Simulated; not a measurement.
## From contact to tunnelling in a linear Y chain

Wanted: the passage from contact to tunnelling in a linear Y chain.

Main program and level: unnamed code; DFT PBE, plane waves, PAW; relaxation of a chain's period, in the first sound run; inputs show where later runs differ.

### 1. Starting point

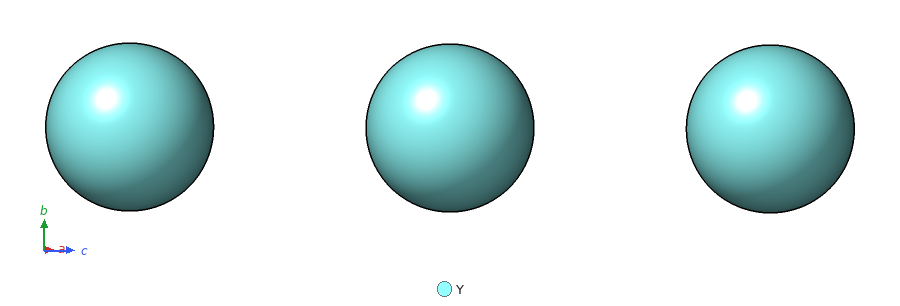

The cell as given, from the side, with the c axis across the page (yttrium teal). 1×1×2 cells are drawn. Some periodic images of atoms are drawn too.

The cell holds 1 atom: 1 Y. Its edges and angles: a = 7.500 Å, b = 7.500 Å, c = 3.534 Å, α = 90.0°, β = 90.0°, γ = 90.0°. Vacuum lies along a and b. The structure's axis is c.

### 2. Relaxation of atoms and period

Band widths follow the bond lengths, so the chain is relaxed first. The atoms and the third cell vector are free; the box across stays fixed as vacuum. Moments are seeded so that a magnetic state can form if it lies lower. A Fermi-Dirac smearing is set since the result may be a metal. The pressure printed is a third of the stress's trace over the whole box, vacuum included; only the stress along the axis is relaxed.

Contents of input.yaml:

```yaml
crystal:
  lattice:
    - [7.5, 0.0, 0.0]
    - [0.0, 7.5, 0.0]
    - [0.0, 0.0, 3.534]
  atoms:
    - { symbol: "Y", position: [0.5, 0.5, 0.0], spin: 1.0 }
magnetization:
  spin_polarized: true
kpoints:
  mp_grid: { grid: [1, 1, 23] }
scf:
  occupations: { method: fermi_dirac, width: 0.05 }
hamiltonian:
  xc: pbe
relax:
  cell: { fix: [a, b, alpha, beta, gamma] }
  max_steps: 60
```

The run is started by

```
$ dft run input.yaml --threads 4 --pin off --max-ram 8192MiB --backend cpu --events-out ev --progress --plain --runs-dir out
```

Numbers of over 12 decimals in the logs are rounded to 6 here.

The program printed:

```text
Engine: dft, x86_64-unknown-linux-gnu
Pseudopotentials: kind: paw
Pseudopotential: Y, paw, valence charge 11, recommended cutoff 420 eV (normal), Y.paw
Functional definition: PBE
  parameter kappa = 0.804
  parameter beta = 0.066725
  exchange = pbe_x(kappa = kappa, mu = beta*pi^2/3)
  correlation = pbe_c(beta = beta)
Crystal: 1 atoms, lattice volume = 198.787 Å³
Basis set: ecut = 420 eV, 3891 PW (Γ), exchange–correlation on 108×108×48 points (8 copies of the dense FFT grid, shifted against one another)
Bands: 10, of which v1, the nominal top of the filled ones, is band 6 counted from 1 (5 counted from 0)
Symmetry: 16 space group operations
Space group: P4/mmm (ITA 123), of the structure as read, at distance tolerance 5.8e-5 Å
Magnetic group: BNS 123.339 (UNI 999), of the structure as read, at distance tolerance 5.8e-5 Å
k-points: 12 of 23
Non-local potential: Y, projectors of the file, l = 0: 3, l = 1: 2, l = 2: 2, l = 3: 1
PAW form: soft (Blöchl's): semilocal exchange-correlation on the pseudo side does not see the compensation charge
PAW one-centre angular grid: Y, 590 points (default); XC on 64 Gauss nodes
Initial density: superposition of atomic densities (neutral atoms: chi_scale 0, normalization atom)
Starting moments: Σ|m| = 1 μB on 1 of 1 site
Initial wavefunctions: pseudopotential atomic-orbital guess
Functional: x = pbe(κ = 0.804, μ = 0.219515), c = pbe(β = 0.066725)
SCF iter   1: F=—  HF=-3845.769880 eV  |F-HF|=—  |Δ(HF+E_count)|=         —  Δρ=9.30e-3 (↑9.30e-3 ↓4.53e-3)  dr2=8.50e-1  dr2_m=1.86e-2  M=1.203 μB ∫|m|=1.203 μB  β_m=0.30  ethr=3.10e-3  ⟨swp⟩=3.8  Hψ=1313  notcnv=0
Mixer restart at iter 1: flushing history
preconditioner: auto → LDOS  [metal: Δε(μ)=0.067 eV  Ē_g=1.902 eV  σ=0.050 eV  W_gap=0.32  n_scr=12 (ndim 8)  ℏωp=4.6 eV  f_vac=0.454  D(μ)=3.90/eV (n_scr^D=22)]
spin=Collinear: LDOS preconditioning applied to the charge; magnetization (m = ρ↑ − ρ↓) channel mixes plain (no charge-response kernel on spin).
SCF iter   2: F=—  HF=-3845.722062 eV  |F-HF|=—  |Δ(HF+E_count)|=   4.78e-2  Δρ=7.01e-3 (↑7.01e-3 ↓3.15e-3)  dr2=4.78e-1  dr2_m=1.26e-2  M=1.287 μB ∫|m|=1.287 μB  β_m=0.65  ethr=3.10e-3  ⟨swp⟩=1.5  Hψ=454  notcnv=0
SCF iter   3: F=—  HF=-3845.689114 eV  |F-HF|=—  |Δ(HF+E_count)|=   3.29e-2  Δρ=1.97e-3 (↑1.97e-3 ↓1.84e-3)  dr2=2.06e-2  dr2_m=1.15e-3  M=1.514 μB ∫|m|=1.514 μB  β_m=0.82  ethr=3.10e-3  ⟨swp⟩=2.7  Hψ=418  notcnv=0
SCF iter   4: F=—  HF=-3845.720196 eV  |F-HF|=—  |Δ(HF+E_count)|=         —  Δρ=5.01e-4 (↑3.50e-4 ↓5.01e-4)  dr2=1.97e-3  dr2_m=8.02e-5  M=1.531 μB ∫|m|=1.531 μB  β_m=0.82  ethr=1.87e-4  ⟨swp⟩=2.1  Hψ=421  notcnv=0
Mixer restart at iter 4: flushing history
SCF iter   5: F=—  HF=-3845.720827 eV  |F-HF|=—  |Δ(HF+E_count)|=   6.31e-4  Δρ=1.76e-4 (↑1.76e-4 ↓1.58e-4)  dr2=2.15e-4  dr2_m=1.86e-5  M=1.526 μB ∫|m|=1.526 μB  β_m=0.91  ethr=1.79e-5  ⟨swp⟩=2.7  Hψ=401  notcnv=0
SCF iter   6: F=—  HF=-3845.721138 eV  |F-HF|=—  |Δ(HF+E_count)|=   3.11e-4  Δρ=7.57e-5 (↑3.89e-5 ↓7.57e-5)  dr2=4.82e-5  dr2_m=2.51e-6  M=1.525 μB ∫|m|=1.525 μB  β_m=0.96  ethr=1.95e-6  ⟨swp⟩=2.2  Hψ=328  notcnv=0
SCF iter   7: F=—  HF=-3845.721192 eV  |F-HF|=—  |Δ(HF+E_count)|=   5.37e-5  Δρ=1.68e-5 (↑1.63e-5 ↓1.68e-5)  dr2=1.11e-6  dr2_m=4.11e-7  M=1.524 μB ∫|m|=1.524 μB  β_m=0.98  ethr=4.38e-7  ⟨swp⟩=2.2  Hψ=329  notcnv=0
SCF iter   8: F=—  HF=-3845.721197 eV  |F-HF|=—  |Δ(HF+E_count)|=   5.39e-6  Δρ=6.61e-6 (↑6.61e-6 ↓5.33e-6)  dr2=6.01e-8  dr2_m=4.88e-8  M=1.524 μB ∫|m|=1.524 μB  β_m=0.99  ethr=1.01e-8  ⟨swp⟩=2.5  Hψ=385  notcnv=0
SCF iter   9: F=—  HF=-3845.721197 eV  |F-HF|=—  |Δ(HF+E_count)|=   4.51e-7  Δρ=1.97e-6 (↑1.97e-6 ↓1.33e-6)  dr2=9.22e-9  dr2_m=2.88e-9  M=1.524 μB ∫|m|=1.524 μB  β_m=0.98  ethr=5.46e-10  ⟨swp⟩=2.4  Hψ=411  notcnv=0
SCF iter  10: F=-3845.721197 eV  HF=-3845.721197 eV  |F-HF|=1.17e-9  |Δ(HF+E_count)|=   2.31e-8  Δρ=4.62e-7 (↑4.62e-7 ↓1.88e-7)  dr2=6.04e-10  dr2_m=1.30e-10  M=1.524 μB ∫|m|=1.524 μB  ethr=8.39e-11  ⟨swp⟩=1.8  Hψ=767  notcnv=0
SCF 1 converged in 10 iterations: F = -3845.721197 eV  dr2 = 6.04e-10
  greatest PAW one-centre occupation: 0.994 electrons in one spin orbital (limit 2), on the Y atom at site 0 (counted from 0), in its partial waves of l = 0
relax step   1: F+E_penalty+E_count = -3845.72119737 eV  Δ(F+E_penalty+E_count) = +0.000e0 eV  max|allowed force component| = 0.000e0 eV/Å  Δτ_max = 0.0000 Å  P = -0.838 GPa  Ω = 198.787 Å³  fix = [a, b, alpha, beta, gamma]  reactions: a -0.481, b -0.481 GPa  (10 SCF iters, dr2 threshold 1.00e-7 eV, accepted)
Crystal: 1 atoms, lattice volume = 193.925 Å³
Basis set: ecut = 420 eV, 3795 PW (Γ), exchange–correlation on 108×108×48 points (8 copies of the dense FFT grid, shifted against one another)
Initial density: handed on by an earlier stage of this run
Starting moments: Σ|m| = 1 μB on 1 of 1 site; this step starts from the density that it was given
Initial wavefunctions: those handed on with the density
iter 1 solved again at ethr=3.12e-5 eV; its pass at ethr=3.10e-3 eV (dr2=3.44e-3 eV) is discarded
SCF iter   1: F=—  HF=-3845.762741 eV  |F-HF|=—  |Δ(HF+E_count)|=         —  Δρ=6.64e-4 (↑6.64e-4 ↓2.91e-4)  dr2=3.62e-3  dr2_m=1.70e-4  M=1.526 μB ∫|m|=1.526 μB  β_m=0.65  ethr=3.12e-5  ⟨swp⟩=1.3  Hψ=1729  notcnv=0
preconditioner: auto → LDOS  [metal: Δε(μ)=0.072 eV  Ē_g=1.864 eV  σ=0.050 eV  W_gap=0.34  n_scr=8 (ndim 8)  ℏωp=4.6 eV  f_vac=0.440  D(μ)=1.94/eV (n_scr^D=8)]
spin=Collinear: LDOS preconditioning applied to the charge; magnetization (m = ρ↑ − ρ↓) channel mixes plain (no charge-response kernel on spin).
SCF iter   2: F=—  HF=-3845.764341 eV  |F-HF|=—  |Δ(HF+E_count)|=   1.60e-3  Δρ=4.00e-4 (↑4.00e-4 ↓1.20e-4)  dr2=6.18e-4  dr2_m=6.26e-5  M=1.534 μB ∫|m|=1.534 μB  β_m=0.58  ethr=3.12e-5  ⟨swp⟩=2.1  Hψ=301  notcnv=0
SCF iter   3: F=—  HF=-3845.764380 eV  |F-HF|=—  |Δ(HF+E_count)|=   3.92e-5  Δρ=1.72e-4 (↑1.72e-4 ↓1.02e-4)  dr2=1.01e-4  dr2_m=1.32e-5  M=1.539 μB ∫|m|=1.539 μB  β_m=0.77  ethr=5.62e-6  ⟨swp⟩=1.8  Hψ=268  notcnv=0
SCF iter   4: F=—  HF=-3845.764491 eV  |F-HF|=—  |Δ(HF+E_count)|=   1.11e-4  Δρ=3.75e-5 (↑3.75e-5 ↓3.07e-5)  dr2=6.33e-6  dr2_m=3.99e-7  M=1.541 μB ∫|m|=1.541 μB  β_m=0.84  ethr=9.21e-7  ⟨swp⟩=2.2  Hψ=344  notcnv=0
SCF iter   5: F=—  HF=-3845.764503 eV  |F-HF|=—  |Δ(HF+E_count)|=   1.12e-5  Δρ=9.67e-6 (↑8.36e-6 ↓9.67e-6)  dr2=5.23e-7  dr2_m=3.60e-8  M=1.540 μB ∫|m|=1.540 μB  β_m=0.92  ethr=5.76e-8  ⟨swp⟩=2.3  Hψ=309  notcnv=0
iter 6 did not close the SCF: its close was put off for a magnetic moment that had not settled (scf_convergence_deferred on its scf_iter line)
[...]
SCF iter   7: F=-3845.819704 eV  HF=-3845.819704 eV  |F-HF|=2.00e-8  |Δ(HF+E_count)|=   2.82e-7  Δρ=2.19e-6 (↑1.74e-6 ↓2.19e-6)  dr2=1.32e-8  dr2_m=5.31e-9  M=1.651 μB ∫|m|=1.651 μB  β_m=0.95  ethr=9.09e-10  ⟨swp⟩=2.7  Hψ=896  notcnv=0
iter 8 did not close the SCF: its close was put off for a magnetic moment that had not settled (scf_convergence_deferred on its scf_iter line)
SCF iter   8: F=-3845.819704 eV  HF=-3845.819704 eV  |F-HF|=2.28e-9  |Δ(HF+E_count)|=   3.81e-8  Δρ=6.50e-7 (↑5.27e-7 ↓6.50e-7)  dr2=3.72e-10  dr2_m=5.54e-10  M=1.651 μB ∫|m|=1.651 μB  β_m=0.98  ethr=1.20e-10  ⟨swp⟩=1.5  Hψ=815  notcnv=0
SCF iter   9: F=-3845.819704 eV  HF=-3845.819704 eV  |F-HF|=9.64e-11  |Δ(HF+E_count)|=   4.20e-9  Δρ=1.96e-7 (↑1.96e-7 ↓7.80e-8)  dr2=4.68e-11  dr2_m=2.41e-11  M=1.651 μB ∫|m|=1.651 μB  ethr=3.38e-12  ⟨swp⟩=1.0  Hψ=760  notcnv=0
SCF 3 converged in 9 iterations: F = -3845.819704 eV  dr2 = 4.68e-11
relax step   3: F+E_penalty+E_count = -3845.81970380 eV  Δ(F+E_penalty+E_count) = -5.520e-2 eV  max|allowed force component| = 0.000e0 eV/Å  Δτ_max = 0.0000 Å  P = -0.483 GPa  Ω = 184.234 Å³  energy of the carried Pulay correction = +3.758e-5 eV  fix = [a, b, alpha, beta, gamma]  reactions: a -0.494, b -0.494 GPa  (9 SCF iters, dr2 threshold 1.00e-7 eV, accepted)
[...]
relax step   4: F+E_penalty+E_count = -3845.83177204 eV  Δ(F+E_penalty+E_count) = -1.207e-2 eV  max|allowed force component| = 0.000e0 eV/Å  Δτ_max = 0.0000 Å  P = -0.595 GPa  Ω = 178.782 Å³  energy of the carried Pulay correction = +5.258e-5 eV  fix = [a, b, alpha, beta, gamma]  reactions: a -0.472, b -0.472 GPa  (63 SCF iters, dr2 threshold 1.00e-7 eV, accepted)
[...]
relax step   5: F+E_penalty+E_count = -3845.87207257 eV  Δ(F+E_penalty+E_count) = -4.030e-2 eV  max|allowed force component| = 0.000e0 eV/Å  Δτ_max = 0.0000 Å  P = -0.400 GPa  Ω = 169.092 Å³  energy of the carried Pulay correction = +8.059e-5 eV  fix = [a, b, alpha, beta, gamma]  reactions: a -0.522, b -0.522 GPa  (12 SCF iters, dr2 threshold 1.00e-7 eV, accepted)
[...]
relax step   6: F+E_penalty+E_count = -3845.87185058 eV  Δ(F+E_penalty+E_count) = +2.220e-4 eV  max|allowed force component| = 0.000e0 eV/Å  Δτ_max = 0.0000 Å  P = -0.296 GPa  Ω = 166.871 Å³  energy of the carried Pulay correction = +8.726e-5 eV  fix = [a, b, alpha, beta, gamma]  (10 SCF iters, dr2 threshold 6.12e-8 eV, rejected (line search))
[...]
relax step   7: F+E_penalty+E_count = -3845.87255866 eV  Δ(F+E_penalty+E_count) = -4.861e-4 eV  max|allowed force component| = 0.000e0 eV/Å  Δτ_max = 0.0000 Å  P = -0.350 GPa  Ω = 168.067 Å³  energy of the carried Pulay correction = +8.366e-5 eV  fix = [a, b, alpha, beta, gamma]  reactions: a -0.528, b -0.528 GPa  (9 SCF iters, accepted)
Basis set: ecut = 420 eV, 3289 PW (Γ), exchange–correlation on 108×108×40 points (8 copies of the dense FFT grid, shifted against one another)
Initial wavefunctions: pseudopotential atomic-orbital guess (no wavefunctions were taken with the density)
iter 1 solved again at ethr=6.09e-8 eV; its pass at ethr=3.10e-3 eV (dr2=6.70e-6 eV) is discarded
SCF iter   1: F=—  HF=-3845.872485 eV  |F-HF|=—  |Δ(HF+E_count)|=         —  Δρ=7.21e-6 (↑7.19e-6 ↓7.21e-6)  dr2=3.74e-8  dr2_m=2.83e-12  M=-0.000 μB ∫|m|=0.000 μB  β_m=0.65  ethr=6.09e-8  ⟨swp⟩=3.9  Hψ=2202  notcnv=0
preconditioner: auto → none  [insulator: Δε(μ)=0.221 eV  Ē_g=2.042 eV  σ=0.050 eV  W_gap=0.65  n_scr=12 (ndim 8)  ℏωp=5.0 eV  f_vac=0.468  D(μ)=2.32/eV (n_scr^D=8)  ε∞_Penn≈6.9]
SCF iter   2: F=—  HF=-3845.872485 eV  |F-HF|=—  |Δ(HF+E_count)|=   1.97e-7  Δρ=2.51e-6 (↑2.50e-6 ↓2.51e-6)  dr2=5.37e-9  dr2_m=1.60e-12  M=-0.000 μB ∫|m|=0.000 μB  β_m=0.60  ethr=3.40e-10  ⟨swp⟩=2.1  Hψ=376  notcnv=0
SCF iter   3: F=—  HF=-3845.872485 eV  |F-HF|=—  |Δ(HF+E_count)|=   2.78e-8  Δρ=4.84e-7 (↑4.78e-7 ↓4.84e-7)  dr2=3.30e-10  dr2_m=8.00e-13  M=-0.000 μB ∫|m|=0.000 μB  β_m=0.57  ethr=4.88e-11  ⟨swp⟩=3.0  Hψ=375  notcnv=0
SCF iter   4: F=—  HF=-3845.872485 eV  |F-HF|=—  |Δ(HF+E_count)|=  8.32e-10  Δρ=7.24e-8 (↑6.48e-8 ↓7.24e-8)  dr2=8.31e-12  dr2_m=4.89e-13  M=-0.000 μB ∫|m|=0.000 μB  β_m=0.74  ethr=3.00e-12  ⟨swp⟩=3.0  Hψ=406  notcnv=0
SCF iter   5: F=-3845.872485 eV  HF=-3845.872485 eV  |F-HF|=4.55e-13  |Δ(HF+E_count)|=  3.59e-11  Δρ=1.17e-8 (↑1.13e-8 ↓1.17e-8)  dr2=2.16e-13  dr2_m=1.39e-13  M=-0.000 μB ∫|m|=0.000 μB  ethr=1.00e-12  ⟨swp⟩=4.0  Hψ=889  notcnv=0
the starting moments were not kept: the SCF closed with an absolute magnetisation of 2.3e-6 μB, where they sum to 1 μB in size (1 site). That is at most 0.1 of that sum. Measured as dr2_m measures the in/out step, that magnetisation stands 1.2e-12 eV from none, at or under the dr2_threshold of 1.0e-11 eV: it is no larger than a step whose dr2_m would equal this threshold.
SCF 8 converged in 5 iterations: F = -3845.872485 eV  dr2 = 2.16e-13
relax step   8: F+E_penalty+E_count = -3845.87248514 eV  Δ(F+E_penalty+E_count) = +7.352e-5 eV  max|allowed force component| = 0.000e0 eV/Å  Δτ_max = 0.0000 Å  P = -0.350 GPa  Ω = 168.067 Å³  fix = [a, b, alpha, beta, gamma]  reactions: a -0.528, b -0.528 GPa  stress off target by 4.79e-3 GPa on what of the cell is left free  SCF on the basis re-selected at this cell (its energy is not comparable with the rows above)  (5 SCF iters)
basis re-selected at this cell: Δ(F+E_penalty+E_count) = +7.352e-5 eV, ΔP = -0.000 GPa vs the last step (what re-selecting the basis moved, of the pressure what is left beyond the Pulay correction that the steps carried, after the strain that the cell walked since its last selection, with what the two solves' SCF thresholds leave and, on support functions, any second-order correction that the steps lacked; it is no measure of the basis error at this ecutwfc). The dense FFT grid was sized anew with the basis: this SCF ran on 54×54×20 points, the steps before it on 54×54×24, so part of this shift can come from that change (see relax.cell in the input reference). [rest of the remark cut]
SCF converged after 5 iterations
Magnetization: -0.0000 μB (5.5000 up, 5.5000 down)
Absolute magnetization: 0.0000 μB (∫|ρ↑−ρ↓|, with the PAW one-centre terms)
Spin contamination: 0.0000 ħ² per cell (⟨S²⟩ above its minimum at these occupations)
Per-site moments (μB) at R_I (Å): [(-1.2562125486559723e-6, 1.232491)]
Free energy (F): -3845.872485 eV
Harris-Foulkes:  -3845.872485 eV  (|F-HF|=4.55e-13)
Internal energy: -3845.852870 eV  (E = F + TS)
E sigma→0 (E₀):  -3845.862678 eV
Entropy (-TS):   -0.019615 eV (-19.615 meV/atom)
Fermi energy:    -0.422437 eV
--- Per-component energies (eV) ---
  E_band       = -234.809498
  E_kinetic    = 304.261442
  E_local      = -1478.683218  (includes V_loc(G=0)·N_el)
  E_nonlocal   = 51.337062
  E_hartree    = 568.715752
  E_xc         = -170.738752
  E_vxc        = -195.603454  (∫ρ·V_xc dr)
  E_paw        = -2825.604659  (= ΣΔE_a)
  E_vpaw       = -53.552846  (= ΣTr[D̂ρ^β])
  E_aug_tail   = 0.000003  (compensation charges beyond the density's cutoff)
  E_ewald      = -295.140500
  E_smearing   = -0.019615  (= −TS)
  E_closure    = -0.000000  (closes the sum)
  Σ components = -3845.872485   (vs F -3845.872485, Δ=0.00e0)
--- Forces (eV/Å), atoms counted from 1 ---
  atom   1  Y      0.00000000    -0.00000000     0.00000000
  max |Σ_I F_I| component: 6.31e-30 eV/Å
--- Stress (GPa, compression-positive) ---
       -0.528139       0.000000       0.000000
        0.000000      -0.528139       0.000000
        0.000000       0.000000       0.004789
  P = ⅓ Tr σ = -0.3505 GPa (-3.505 kbar)
--- Relaxed structure (7 steps of the walk, 6 accepted, 1 SCFs on fresh bases) ---
  F+E_penalty+E_count = -3845.87248514 eV   max|allowed force component| = 0.000e0 eV/Å   (the final SCF, on the basis selected at the relaxed cell)
  cell:  # Å, volume = 168.0670 Å³
    - [7.5, 0.0, 0.0]
    - [0.0, 7.5, 0.0]
    - [0.0, 0.0, 2.987858]
  atoms:
    - { symbol: Y, position: [0.5, 0.5, 0.0] }
```

The job ended after 30 s (4 threads of Intel Xeon Platinum 8259CL at 2.50GHz (Skylake/Cascade Lake), shared host; peak memory 0.53 GiB).

Relaxation path:

```
step  energy less that of the first step (eV)  largest force component (eV/Å)  pressure (GPa)  volume (Å³)
   1                                   0.0000                          0.0000           -0.84       198.79
   2                                  -0.0433                          0.0000           -0.75       193.92
   3                                  -0.0985                          0.0000           -0.48       184.23
   4                                  -0.1106                          0.0000           -0.59       178.78
   5                                  -0.1509                          0.0000           -0.40       169.09
   6                                  -0.1507                          0.0000           -0.30       166.87
   7                                  -0.1514                          0.0000           -0.35       168.07
  8*                                  -0.1513                          0.0000           -0.35       168.07
```

Relaxation steps marked * repeat the geometry before them on a plane-wave basis chosen anew for their cell, so energy and pressure can jump there. Relaxation step 6 was tried and not accepted.

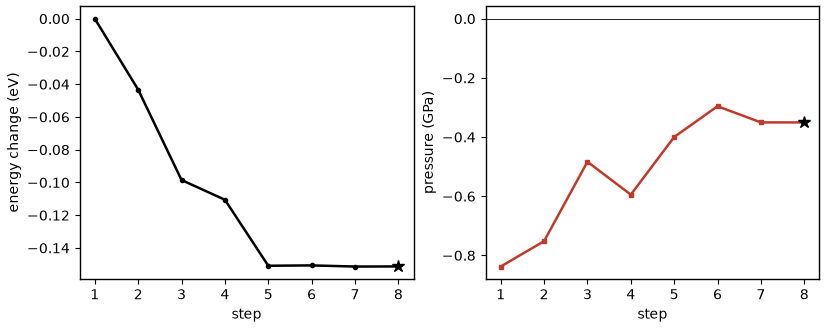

Energy and pressure along the relaxation. Stars mark steps on a basis chosen anew.

```csv
cell as run,before,after,change
c (Å),3.534,2.988,-15.5 %
```

Final coordinates:

```
Y
1.0
     7.50000    0.00000    0.00000
     0.00000    7.50000    0.00000
     0.00000    0.00000    2.98786
Y
1
Direct
  0.50000 0.50000 0.00000
```

Numbers from this step:

| Item | Value |
| --- | --- |
| energy at zero smearing | -3845.8627 eV |
| cell length along the wire | 2.988 Å |

The cell's length comes to 2.988 Å with no moment. That is -15 % against the start, more than a small adjustment.

The cell shrank by 15.5 % in its periodic edges.

[end of part 1 of 4]

[Logs are printed without paths, hosts, clocks, repeated set-up lines and the standing remarks that a program may print on its own settings, such as how far it seeks lower states.]

[Hosts, paths, dates, database ids (printed as entryN), source tags and the programs' standing remarks are cut or masked in the printed files.]
